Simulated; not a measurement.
Molecular dynamics of C3H9ClOSi (part 1 of 3)

System: C3H9ClOSi.
Method: RKS B3LYP-D4/STO-3G.

It belongs to a series of runs on one base structure; here: dynamics from the last frame of an earlier run. Figures and captions count atoms from 1; the log counts them from 0 in places.

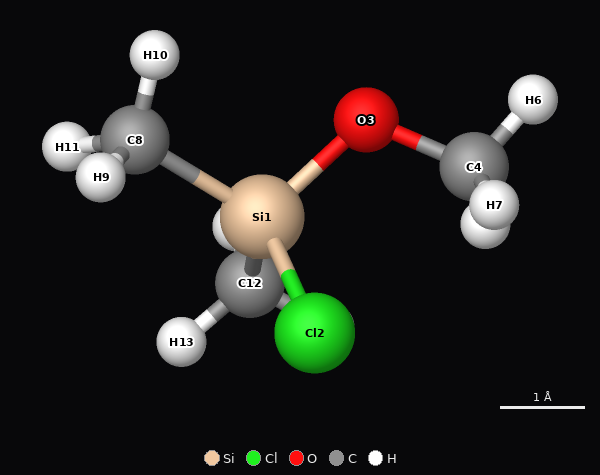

Fig. 1: The starting structure (ball-and-stick view, seen at a tilt; atoms are numbered from 1 in the order of the input).

Input file:
```yaml
crystal:
  periodic: [false, false, false]
  atoms:
    - { symbol: Si, position_ang: [-0.088831, -0.079572, -0.161991] }
    - { symbol: Cl, position_ang: [0.533079, -0.282656, 1.863542] }
    - { symbol: O, position_ang: [1.349068, -0.091368, -1.089322] }
    - { symbol: C, position_ang: [2.34532, -0.95785, -0.554207] }
    - { symbol: H, position_ang: [1.915153, -1.96033, -0.618354] }
    - { symbol: H, position_ang: [3.193334, -0.901233, -1.214429] }
    - { symbol: H, position_ang: [2.747975, -0.754773, 0.418054] }
    - { symbol: C, position_ang: [-0.886768, 1.583667, -0.461134] }
    - { symbol: H, position_ang: [-1.064327, 2.087542, 0.474417] }
    - { symbol: H, position_ang: [-0.244074, 2.217846, -1.040618] }
    - { symbol: H, position_ang: [-1.897415, 1.474382, -0.902849] }
    - { symbol: C, position_ang: [-1.130383, -1.564198, -0.743962] }
    - { symbol: H, position_ang: [-2.07277, -1.55068, -0.209981] }
    - { symbol: H, position_ang: [-1.348006, -1.628218, -1.822664] }
    - { symbol: H, position_ang: [-0.527694, -2.429548, -0.434464] }
basis:
  gaussian: { orbitals: STO-3G }
hamiltonian:
  xc: b3lyp
  dispersion: d4
md:
  timestep: 0.5
  n_steps: 166
  ensemble: nve
  temperature: 3000.0
  initial_velocities: maxwell_boltzmann
  seed: 641019
  masses: [{ species: H, mass: 2.014 }]
```

Launched with:
```bash
dft run input.yaml --threads 1 --pin off --max-ram 2048MiB --backend cpu --events-out ev --progress --plain --runs-dir out
```

Output:
```
Engine: dft, x86_64-unknown-linux-gnu
Functional definition: B3LYP
  parameter a0 = 0.2
  parameter ax = 0.72
  parameter ac = 0.81
  exchange = (1 - a0 - ax)*slater_x + ax*b88_x + a0*exact_x
  correlation = (1 - ac)*vwn_rpa_c + ac*lyp_c
667 factors; integrals over basis functions are off by at most 1.1e-5 eV
mean field evaluation 1: about -25410.4358 eV, gradient 2.8e1 eV
mean field evaluation 2: about -25410.1692 eV, gradient 3.2e1 eV
mean field evaluation 4: about -25413.2856 eV, gradient 8.2e-1 eV
mean field evaluation 8: about -25413.2227 eV, gradient 1.4e-2 eV
mean field -25413.22268019 eV, -933.9187077959 hartree, gradient 3.0e-5 eV, S^2 0.000000; 0 other end points of the search recorded, 0 dependent functions left out
the calculation of the forces begins
reference -25413.22291407 eV, -933.9187163908 hartree; 33, 33 occupied and 14, 14 virtual orbitals, 667 factors
md step     0: t =     0.00 fs  T =  3000.0 K  F+E_penalty+E_count = -25413.81269321 eV  E_kin = 5.041140 eV  conserved = -25408.77155325 eV  (22 SCF iters)
these checks for a lower state are left out or cut short: starts, cluster_reference, orbital_swaps, neighbouring_geometries, increment
667 factors; integrals over basis functions are off by at most 1.2e-5 eV
mean field evaluation 16: about -25413.2332 eV, gradient 1.6e-2 eV
mean field -25413.16560342 eV, -933.9166102635 hartree, gradient 1.8e-5 eV, S^2 0.000000; 0 other end points of the search recorded, 0 dependent functions left out
the calculation of the forces begins
reference -25413.16583686 eV, -933.9166188422 hartree; 33, 33 occupied and 14, 14 virtual orbitals, 667 factors
md step     1: t =     0.50 fs  T =  2966.9 K  F+E_penalty+E_count = -25413.75586174 eV  E_kin = 4.985537 eV  conserved = -25408.77032425 eV  (24 SCF iters, 3 dispersion substeps)
[... from here on the SCF iterations and repeated set-up lines of each step are left out, up to the last step ...]
md step     2: t =     1.00 fs  T =  2855.6 K  F+E_penalty+E_count = -25413.56623746 eV  E_kin = 4.798466 eV  conserved = -25408.76777110 eV  (24 SCF iters, 3 dispersion substeps)
md step     3: t =     1.50 fs  T =  2687.6 K  F+E_penalty+E_count = -25413.28094999 eV  E_kin = 4.516251 eV  conserved = -25408.76469849 eV  (25 SCF iters, 3 dispersion substeps)
md step     4: t =     2.00 fs  T =  2489.9 K  F+E_penalty+E_count = -25412.94597546 eV  E_kin = 4.184036 eV  conserved = -25408.76193966 eV  (25 SCF iters, 3 dispersion substeps)
md step     5: t =     2.50 fs  T =  2287.1 K  F+E_penalty+E_count = -25412.60338136 eV  E_kin = 3.843274 eV  conserved = -25408.76010719 eV  (25 SCF iters, 3 dispersion substeps)
md step     6: t =     3.00 fs  T =  2096.2 K  F+E_penalty+E_count = -25412.28185629 eV  E_kin = 3.522484 eV  conserved = -25408.75937222 eV  (25 SCF iters, 3 dispersion substeps)
md step     7: t =     3.50 fs  T =  1924.7 K  F+E_penalty+E_count = -25411.99375463 eV  E_kin = 3.234308 eV  conserved = -25408.75944668 eV  (25 SCF iters, 3 dispersion substeps)
md step     8: t =     4.00 fs  T =  1772.9 K  F+E_penalty+E_count = -25411.73896364 eV  E_kin = 2.979151 eV  conserved = -25408.75981304 eV  (25 SCF iters, 3 dispersion substeps)
md step     9: t =     4.50 fs  T =  1637.9 K  F+E_penalty+E_count = -25411.51239141 eV  E_kin = 2.752364 eV  conserved = -25408.76002694 eV  (25 SCF iters, 3 dispersion substeps)
md step    10: t =     5.00 fs  T =  1517.9 K  F+E_penalty+E_count = -25411.31061306 eV  E_kin = 2.550703 eV  conserved = -25408.75991027 eV  (26 SCF iters, 3 dispersion substeps)
md step    11: t =     5.50 fs  T =  1413.5 K  F+E_penalty+E_count = -25411.13479946 eV  E_kin = 2.375257 eV  conserved = -25408.75954280 eV  (26 SCF iters, 3 dispersion substeps)
md step    12: t =     6.00 fs  T =  1327.5 K  F+E_penalty+E_count = -25410.98982395 eV  E_kin = 2.230679 eV  conserved = -25408.75914482 eV  (27 SCF iters, 3 dispersion substeps)
md step    13: t =     6.50 fs  T =  1262.9 K  F+E_penalty+E_count = -25410.88118197 eV  E_kin = 2.122233 eV  conserved = -25408.75894859 eV  (27 SCF iters, 3 dispersion substeps)
md step    14: t =     7.00 fs  T =  1221.5 K  F+E_penalty+E_count = -25410.81166893 eV  E_kin = 2.052567 eV  conserved = -25408.75910221 eV  (26 SCF iters, 3 dispersion substeps)
md step    15: t =     7.50 fs  T =  1201.9 K  F+E_penalty+E_count = -25410.77929657 eV  E_kin = 2.019690 eV  conserved = -25408.75960629 eV  (26 SCF iters, 3 dispersion substeps)
md step    16: t =     8.00 fs  T =  1200.4 K  F+E_penalty+E_count = -25410.77739279 eV  E_kin = 2.017102 eV  conserved = -25408.76029088 eV  (27 SCF iters, 3 dispersion substeps)
md step    17: t =     8.50 fs  T =  1211.9 K  F+E_penalty+E_count = -25410.79731663 eV  E_kin = 2.036504 eV  conserved = -25408.76081303 eV  (23 SCF iters, 3 dispersion substeps)
md step    18: t =     9.00 fs  T =  1233.5 K  F+E_penalty+E_count = -25410.83358201 eV  E_kin = 2.072829 eV  conserved = -25408.76075303 eV  (27 SCF iters, 3 dispersion substeps)
md step    19: t =     9.50 fs  T =  1267.5 K  F+E_penalty+E_count = -25410.88975057 eV  E_kin = 2.129882 eV  conserved = -25408.75986807 eV  (27 SCF iters, 3 dispersion substeps)
md step    20: t =    10.00 fs  T =  1322.9 K  F+E_penalty+E_count = -25410.98138075 eV  E_kin = 2.222967 eV  conserved = -25408.75841338 eV  (26 SCF iters, 3 dispersion substeps)
md step    21: t =    10.50 fs  T =  1412.8 K  F+E_penalty+E_count = -25411.13140305 eV  E_kin = 2.374105 eV  conserved = -25408.75729852 eV  (26 SCF iters, 3 dispersion substeps)
md step    22: t =    11.00 fs  T =  1546.5 K  F+E_penalty+E_count = -25411.35631469 eV  E_kin = 2.598640 eV  conserved = -25408.75767484 eV  (26 SCF iters, 3 dispersion substeps)
md step    23: t =    11.50 fs  T =  1719.6 K  F+E_penalty+E_count = -25411.64956066 eV  E_kin = 2.889508 eV  conserved = -25408.76005313 eV  (26 SCF iters, 3 dispersion substeps)
md step    24: t =    12.00 fs  T =  1910.7 K  F+E_penalty+E_count = -25411.97452738 eV  E_kin = 3.210777 eV  conserved = -25408.76375087 eV  (26 SCF iters, 3 dispersion substeps)
md step    25: t =    12.50 fs  T =  2087.2 K  F+E_penalty+E_count = -25412.27466121 eV  E_kin = 3.507360 eV  conserved = -25408.76730127 eV  (25 SCF iters, 3 dispersion substeps)
md step    26: t =    13.00 fs  T =  2217.1 K  F+E_penalty+E_count = -25412.49500264 eV  E_kin = 3.725597 eV  conserved = -25408.76940574 eV  (25 SCF iters, 3 dispersion substeps)
md step    27: t =    13.50 fs  T =  2280.6 K  F+E_penalty+E_count = -25412.60174566 eV  E_kin = 3.832212 eV  conserved = -25408.76953321 eV  (25 SCF iters, 3 dispersion substeps)
md step    28: t =    14.00 fs  T =  2274.9 K  F+E_penalty+E_count = -25412.59062948 eV  E_kin = 3.822650 eV  conserved = -25408.76797938 eV  (25 SCF iters, 3 dispersion substeps)
md step    29: t =    14.50 fs  T =  2212.4 K  F+E_penalty+E_count = -25412.48313610 eV  E_kin = 3.717590 eV  conserved = -25408.76554633 eV  (25 SCF iters, 3 dispersion substeps)
md step    30: t =    15.00 fs  T =  2113.5 K  F+E_penalty+E_count = -25412.31472909 eV  E_kin = 3.551551 eV  conserved = -25408.76317847 eV  (25 SCF iters, 3 dispersion substeps)
md step    31: t =    15.50 fs  T =  1999.0 K  F+E_penalty+E_count = -25412.12071871 eV  E_kin = 3.359127 eV  conserved = -25408.76159182 eV  (26 SCF iters, 3 dispersion substeps)
md step    32: t =    16.00 fs  T =  1883.1 K  F+E_penalty+E_count = -25411.92537734 eV  E_kin = 3.164372 eV  conserved = -25408.76100527 eV  (25 SCF iters, 3 dispersion substeps)
md step    33: t =    16.50 fs  T =  1771.7 K  F+E_penalty+E_count = -25411.73829979 eV  E_kin = 2.977174 eV  conserved = -25408.76112591 eV  (25 SCF iters, 3 dispersion substeps)
md step    34: t =    17.00 fs  T =  1664.4 K  F+E_penalty+E_count = -25411.55826902 eV  E_kin = 2.796845 eV  conserved = -25408.76142392 eV  (27 SCF iters, 3 dispersion substeps)
md step    35: t =    17.50 fs  T =  1558.8 K  F+E_penalty+E_count = -25411.38089516 eV  E_kin = 2.619435 eV  conserved = -25408.76146011 eV  (25 SCF iters, 3 dispersion substeps)
md step    36: t =    18.00 fs  T =  1454.5 K  F+E_penalty+E_count = -25411.20518881 eV  E_kin = 2.444109 eV  conserved = -25408.76108030 eV  (27 SCF iters, 3 dispersion substeps)
md step    37: t =    18.50 fs  T =  1354.3 K  F+E_penalty+E_count = -25411.03614586 eV  E_kin = 2.275749 eV  conserved = -25408.76039704 eV  (27 SCF iters, 3 dispersion substeps)
md step    38: t =    19.00 fs  T =  1263.8 K  F+E_penalty+E_count = -25410.88335923 eV  E_kin = 2.123695 eV  conserved = -25408.75966467 eV  (27 SCF iters, 3 dispersion substeps)
md step    39: t =    19.50 fs  T =  1189.2 K  F+E_penalty+E_count = -25410.75737545 eV  E_kin = 1.998224 eV  conserved = -25408.75915140 eV  (27 SCF iters, 3 dispersion substeps)
md step    40: t =    20.00 fs  T =  1134.7 K  F+E_penalty+E_count = -25410.66571092 eV  E_kin = 1.906654 eV  conserved = -25408.75905706 eV  (27 SCF iters, 3 dispersion substeps)
md step    41: t =    20.50 fs  T =  1101.2 K  F+E_penalty+E_count = -25410.60987070 eV  E_kin = 1.850406 eV  conserved = -25408.75946519 eV  (26 SCF iters, 3 dispersion substeps)
md step    42: t =    21.00 fs  T =  1085.4 K  F+E_penalty+E_count = -25410.58416231 eV  E_kin = 1.823849 eV  conserved = -25408.76031311 eV  (27 SCF iters, 3 dispersion substeps)
md step    43: t =    21.50 fs  T =  1080.4 K  F+E_penalty+E_count = -25410.57680178 eV  E_kin = 1.815437 eV  conserved = -25408.76136527 eV  (27 SCF iters, 3 dispersion substeps)
md step    44: t =    22.00 fs  T =  1078.0 K  F+E_penalty+E_count = -25410.57365514 eV  E_kin = 1.811443 eV  conserved = -25408.76221191 eV  (26 SCF iters, 3 dispersion substeps)
md step    45: t =    22.50 fs  T =  1072.4 K  F+E_penalty+E_count = -25410.56446096 eV  E_kin = 1.802103 eV  conserved = -25408.76235760 eV  (27 SCF iters, 3 dispersion substeps)
md step    46: t =    23.00 fs  T =  1064.3 K  F+E_penalty+E_count = -25410.54996679 eV  E_kin = 1.788492 eV  conserved = -25408.76147463 eV  (27 SCF iters, 3 dispersion substeps)
md step    47: t =    23.50 fs  T =  1063.0 K  F+E_penalty+E_count = -25410.54605358 eV  E_kin = 1.786260 eV  conserved = -25408.75979369 eV  (27 SCF iters, 3 dispersion substeps)
md step    48: t =    24.00 fs  T =  1083.7 K  F+E_penalty+E_count = -25410.57936894 eV  E_kin = 1.821058 eV  conserved = -25408.75831139 eV  (27 SCF iters, 3 dispersion substeps)
md step    49: t =    24.50 fs  T =  1139.0 K  F+E_penalty+E_count = -25410.67220454 eV  E_kin = 1.913873 eV  conserved = -25408.75833116 eV  (27 SCF iters, 3 dispersion substeps)
md step    50: t =    25.00 fs  T =  1227.9 K  F+E_penalty+E_count = -25410.82380300 eV  E_kin = 2.063395 eV  conserved = -25408.76040800 eV  (27 SCF iters, 3 dispersion substeps)
md step    51: t =    25.50 fs  T =  1332.5 K  F+E_penalty+E_count = -25411.00284721 eV  E_kin = 2.239135 eV  conserved = -25408.76371200 eV  (28 SCF iters, 3 dispersion substeps)
md step    52: t =    26.00 fs  T =  1424.1 K  F+E_penalty+E_count = -25411.15968599 eV  E_kin = 2.393095 eV  conserved = -25408.76659090 eV  (27 SCF iters, 3 dispersion substeps)
md step    53: t =    26.50 fs  T =  1477.5 K  F+E_penalty+E_count = -25411.25047462 eV  E_kin = 2.482744 eV  conserved = -25408.76773054 eV  (28 SCF iters, 3 dispersion substeps)
md step    54: t =    27.00 fs  T =  1481.8 K  F+E_penalty+E_count = -25411.25683016 eV  E_kin = 2.489985 eV  conserved = -25408.76684492 eV  (25 SCF iters, 3 dispersion substeps)
md step    55: t =    27.50 fs  T =  1443.8 K  F+E_penalty+E_count = -25411.19071003 eV  E_kin = 2.426141 eV  conserved = -25408.76456898 eV  (27 SCF iters, 3 dispersion substeps)
md step    56: t =    28.00 fs  T =  1382.6 K  F+E_penalty+E_count = -25411.08526414 eV  E_kin = 2.323267 eV  conserved = -25408.76199669 eV  (28 SCF iters, 3 dispersion substeps)
md step    57: t =    28.50 fs  T =  1320.2 K  F+E_penalty+E_count = -25410.97861786 eV  E_kin = 2.218500 eV  conserved = -25408.76011833 eV  (27 SCF iters, 3 dispersion substeps)
md step    58: t =    29.00 fs  T =  1273.2 K  F+E_penalty+E_count = -25410.89886762 eV  E_kin = 2.139442 eV  conserved = -25408.75942578 eV  (28 SCF iters, 3 dispersion substeps)
md step    59: t =    29.50 fs  T =  1247.7 K  F+E_penalty+E_count = -25410.85635120 eV  E_kin = 2.096554 eV  conserved = -25408.75979737 eV  (28 SCF iters, 3 dispersion substeps)
md step    60: t =    30.00 fs  T =  1240.4 K  F+E_penalty+E_count = -25410.84505135 eV  E_kin = 2.084355 eV  conserved = -25408.76069625 eV  (28 SCF iters, 3 dispersion substeps)
md step    61: t =    30.50 fs  T =  1243.1 K  F+E_penalty+E_count = -25410.85036626 eV  E_kin = 2.088835 eV  conserved = -25408.76153152 eV  (28 SCF iters, 3 dispersion substeps)
md step    62: t =    31.00 fs  T =  1247.4 K  F+E_penalty+E_count = -25410.85800812 eV  E_kin = 2.096062 eV  conserved = -25408.76194573 eV  (28 SCF iters, 3 dispersion substeps)
md step    63: t =    31.50 fs  T =  1248.4 K  F+E_penalty+E_count = -25410.85972416 eV  E_kin = 2.097841 eV  conserved = -25408.76188293 eV  (28 SCF iters, 3 dispersion substeps)
md step    64: t =    32.00 fs  T =  1245.6 K  F+E_penalty+E_count = -25410.85455705 eV  E_kin = 2.093062 eV  conserved = -25408.76149555 eV  (28 SCF iters, 3 dispersion substeps)
md step    65: t =    32.50 fs  T =  1241.3 K  F+E_penalty+E_count = -25410.84685529 eV  E_kin = 2.085848 eV  conserved = -25408.76100716 eV  (28 SCF iters, 3 dispersion substeps)
md step    66: t =    33.00 fs  T =  1239.3 K  F+E_penalty+E_count = -25410.84303731 eV  E_kin = 2.082416 eV  conserved = -25408.76062090 eV  (28 SCF iters, 3 dispersion substeps)
md step    67: t =    33.50 fs  T =  1242.7 K  F+E_penalty+E_count = -25410.84859538 eV  E_kin = 2.088156 eV  conserved = -25408.76043959 eV  (28 SCF iters, 3 dispersion substeps)
md step    68: t =    34.00 fs  T =  1253.2 K  F+E_penalty+E_count = -25410.86628091 eV  E_kin = 2.105774 eV  conserved = -25408.76050657 eV  (28 SCF iters, 3 dispersion substeps)
md step    69: t =    34.50 fs  T =  1270.5 K  F+E_penalty+E_count = -25410.89560728 eV  E_kin = 2.134863 eV  conserved = -25408.76074461 eV  (28 SCF iters, 3 dispersion substeps)
md step    70: t =    35.00 fs  T =  1293.2 K  F+E_penalty+E_count = -25410.93397389 eV  E_kin = 2.172986 eV  conserved = -25408.76098794 eV  (28 SCF iters, 3 dispersion substeps)
md step    71: t =    35.50 fs  T =  1320.0 K  F+E_penalty+E_count = -25410.97915601 eV  E_kin = 2.218141 eV  conserved = -25408.76101544 eV  (27 SCF iters, 3 dispersion substeps)
md step    72: t =    36.00 fs  T =  1352.0 K  F+E_penalty+E_count = -25411.03250518 eV  E_kin = 2.271855 eV  conserved = -25408.76065024 eV  (25 SCF iters, 3 dispersion substeps)
md step    73: t =    36.50 fs  T =  1393.3 K  F+E_penalty+E_count = -25411.10126807 eV  E_kin = 2.341343 eV  conserved = -25408.75992470 eV  (27 SCF iters, 3 dispersion substeps)
md step    74: t =    37.00 fs  T =  1451.1 K  F+E_penalty+E_count = -25411.19763783 eV  E_kin = 2.438422 eV  conserved = -25408.75921561 eV  (27 SCF iters, 3 dispersion substeps)
md step    75: t =    37.50 fs  T =  1531.5 K  F+E_penalty+E_count = -25411.33275726 eV  E_kin = 2.573547 eV  conserved = -25408.75921062 eV  (28 SCF iters, 3 dispersion substeps)
```

Cost: the B3LYP-D4/STO-3G dynamics run behind this (15 atoms in its input) needed 9 min (wall time) on one thread of Intel Xeon Platinum 8488C (Sapphire Rapids), with a peak memory of 0.15 GiB. The host was shared, and the program was a development build.
